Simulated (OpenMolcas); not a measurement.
# HBS (hydrogen boron sulfide) at KT3/6-31G

Aim: the vertical electron affinity of HBS (hydrogen boron sulfide) at KT3/6-31G, from 2 runs. 

The calculation is run with OpenMolcas 26.06.

## Step 1: The structure to begin with

HBS: 3 atoms, total charge 0, spin state singlet. As SMILES, `B=S`. The shape is that of a GFN2-xTB optimisation.

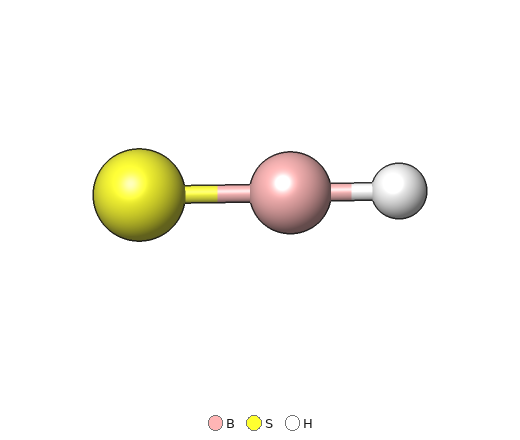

Viewed from a chosen angle; boron pink, sulfur yellow, hydrogen white.

## Step 2: A single-point energy at KT3/6-31G

job.inp reads:

```
&gateway
baslib=$CurrDir
coord
3
angstrom
B       -0.041030      -0.016100       0.142540
S        0.395320       0.146510      -1.379660
H       -0.354300      -0.130410       1.237110
basis=6-31G
group=NoSym
&seward
gridinput
Grid=Coarse
End of Grid
&scf
ksdft=KT3
prorbitals=0
```

The basis set 6-31G is read from a file made from the Basis Set Exchange's data (not shown).

On the command line:

```sh
$ export MOLCAS_MEM=1860
$ pymolcas job.inp > job.log
```

Output:

```text
--- Start Module: gateway ---
[...]
--- Stop Module: gateway /rc=_RC_ALL_IS_WELL_ ---
--- Start Module: seward ---
[...]
      Basis functions           24
--- Stop Module: seward /rc=_RC_ALL_IS_WELL_ ---
--- Start Module: scf ---
[...]
       Convergence after  12 Iterations
[...]
::    Total KS-DFT energy                            -426.9102099869
[...]
      Total spin, S                                     0.0000000000
[...]
      Total electronic charge=   22.000000
      Total            charge=   -0.000000
[...]
      Dipole Moment (debye):
      Origin of the operator (angstrom)=    0.2689    0.0995   -0.9387
                   X= -4.5123E-01               Y= -1.6809E-01               Z=  1.5742E+00           Total=  1.6462E+00
      Quadrupole Moment (debye*angstrom):
[...]
--- Stop Module: scf /rc=_RC_ALL_IS_WELL_ ---
[...]
```

It took 1.8 s on 1 thread of Arm Neoverse V2, shared host; peak memory 0.37 GiB.

## Step 3: The doublet anion, same level

job.input reads:

```
* BHS Kohn-Sham DFT

&GATEWAY
  BasLib=$CurrDir
  Coord
  3
  angstrom
  B       -0.041030      -0.016100       0.142540
  S        0.395320       0.146510      -1.379660
  H       -0.354300      -0.130410       1.237110
  Basis=6-31G
  Group=NoSym

&SEWARD
  GridInput
  Grid=Coarse
  End of Grid

&SCF
  UHF
  Charge=-1
  Spin=2
  KSDFT=KT3
  PrOrbitals=0
```

The basis set 6-31G is read from a file made from the Basis Set Exchange's data (not shown).

On the command line:

```sh
$ export MOLCAS_MEM=1860
$ pymolcas job.input > job.log
```

Output:

```text
--- Start Module: gateway ---
[...]
--- Stop Module: gateway /rc=_RC_ALL_IS_WELL_ ---
--- Start Module: seward ---
[...]
      Basis functions           24
--- Stop Module: seward /rc=_RC_ALL_IS_WELL_ ---
--- Start Module: scf ---
[...]
       Convergence after  21 Iterations
[...]
::    Total KS-DFT energy                            -426.8519293656
[...]
      Total spin, S                                     0.5024149309
[...]
      Total electronic charge=   23.000000
      Total            charge=   -1.000000
[...]
      Dipole Moment (debye):
      Origin of the operator (angstrom)=    0.2689    0.0995   -0.9387
                   X=  1.6166E-01               Y=  6.5371E-02               Z= -5.6030E-01           Total=  5.8681E-01
      Center of Charge (angstrom)
[...]
--- Stop Module: scf /rc=_RC_ALL_IS_WELL_ ---
[...]
```

It took 2.4 s on 1 thread of Arm Neoverse V2, shared host; peak memory 0.37 GiB.

## Step 4: What came out

At KT3/6-31G:

| quantity | value |
| --- | --- |
| singlet HBS: total energy | -426.91021 Eh |
| singlet HBS: dipole moment | 1.65 D |
| singlet HBS: HOMO energy | -7.58 eV |
| singlet HBS: LUMO energy | -1.77 eV |
| singlet HBS: HOMO–LUMO gap | 5.80 eV |
| doublet anion: total energy | -426.85193 Eh |
| doublet anion: HOMO energy (highest over α and β) | 5.00 eV |
| doublet anion: LUMO energy (lowest over α and β) | 5.24 eV |
| doublet anion: ⟨S²⟩ | 0.755 |
| vertical electron affinity (to the doublet anion) | -1.586 eV |

What this shows: The anion lies 1.59 eV (37 kcal/mol) above the neutral: the electron isn't bound at this level, and such a value depends on the basis. Without diffuse functions anions come out too high. The HOMO (doublet anion) lies at positive energy, 5.00 eV, as semi-local functionals often give for anions; only total energies tell whether the electron is bound.
